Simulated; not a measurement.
# Run report: Ir, single-point calculation

System: Ir (slab, 8 atoms in the cell).
Method: DFT PBE, scalar-relativistic, plane waves, PAW.

It belongs to a series of runs on one base structure; here: ramp position: 0.645.

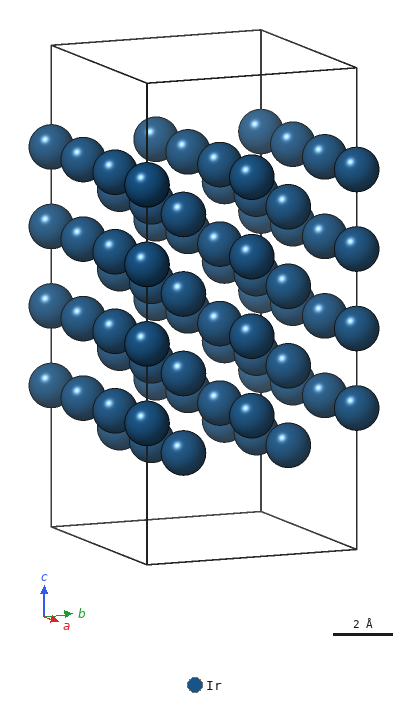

Figure 1. The input geometry (spheres-only view of the 3 × 2 repeat of the cell, with the vacuum cut short, seen slightly off an axis). An atom can appear more than once, as a periodic image.

## The input
```yaml
crystal:
  lattice:
    - [2.7369673413, 0.0, 0.0]
    - [0.0, 3.8706563338, 0.0]
    - [0.0, 0.0, 24.5793856945]
  atoms:
    - { symbol: Ir, position: [0.5, 0.5, 0.3051337447] }
    - { symbol: Ir, position: [0.0, 0.0, 0.3608098177] }
    - { symbol: Ir, position: [0.5, 0.5, 0.4164858906] }
    - { symbol: Ir, position: [0.0, 0.0, 0.4721619635] }
    - { symbol: Ir, position: [0.5, 0.5, 0.5278380365] }
    - { symbol: Ir, position: [0.0, 0.0, 0.5835141094] }
    - { symbol: Ir, position: [0.5, 0.5, 0.6391901823] }
    - { symbol: Ir, position: [0.0, 0.0, 0.6948662553] }
basis:
  ecutwfc: 420
kpoints:
  mp_grid: { grid: [13, 9, 1] }
hamiltonian:
  xc: pbe
scf:
  occupations: { method: gaussian, width: 0.1 }
  max_iter: 64
output:
  forces: true
  stress: true
  eigenvalues: true
efield:
  axis: 3
  dipole_correction: true
  ramp_width: 0.04
  ramp_position: 0.645
```

Launched with:
```bash
dft run input.yaml --threads 4 --pin off --max-ram 9216MiB --backend cpu --events-out ev --progress --plain --runs-dir out
```

## The program's output
```
Engine: dft, aarch64-unknown-linux-gnu
Pseudopotentials: kind: paw
Pseudopotential: Ir, paw, valence charge 17, recommended cutoff 420 eV (normal), Ir.paw
Functional definition: PBE
  parameter kappa = 0.804
  parameter beta = 0.06672455060314922
  exchange = pbe_x(kappa = kappa, mu = beta*pi^2/3)
  correlation = pbe_c(beta = beta)
Crystal: 8 atoms, lattice volume = 260.391 Å³
Basis set: ecut = 420 eV, 5119 PW (Γ), exchange–correlation on 40×54×360 points (8 copies of the dense FFT grid, shifted against one another)
Bands: 82, of which v1, the nominal top of the filled ones, is band 68 counted from 1 (67 counted from 0)
Symmetry: 4 space group operations
k-points: 35 of 117
Non-local potential: Ir, projectors of the file, l = 0: 3, l = 1: 2, l = 2: 2, l = 3: 1
PAW form: soft (Blöchl's): semilocal exchange-correlation on the pseudo side does not see the compensation charge
PAW one-centre angular grid: Ir, 590 points (default); XC on 64 Gauss nodes
Initial density: superposition of atomic densities (neutral atoms: chi_scale 0, normalization atom), corrected by the library's trained network
Initial wavefunctions: pseudopotential atomic-orbital guess
Functional: x = pbe(κ = 0.804, μ = 0.2195149727645171), c = pbe(β = 0.06672455060314922)
Error: efield: ion 6 (Ir) at fractional coordinate 0.6392 along the field axis lies inside the sawtooth ramp with 2 of the planes that the density is read on at each end, [0.6339, 0.6961] — the ramp must sit in vacuum (an ion there feels the fictitious reversed slope); set or move the ramp (efield.ramp_position / ramp_width) or move the geometry
```

## Outcome

| quantity | value |
| --- | --- |
| outcome | refused by the program |
| hardware | 4 threads of Arm Neoverse V1, 24 GiB of memory available, shared host |

## Diagnosis

The program refused the input: “efield: ion 6 (Ir) at fractional coordinate 0.6392 along the field axis lies inside the sawtooth ramp with 2 of the planes that the density is read on at each end, [0.6339, 0.6961] — the ramp must sit in vacuum (an ion there feels the fictitious reversed slope) …”

The PBE single point behind this (8 atoms in its input) lasted 0.27 s of wall time on 4 threads of Arm Neoverse V1. The machine was shared, and the program was a development build.
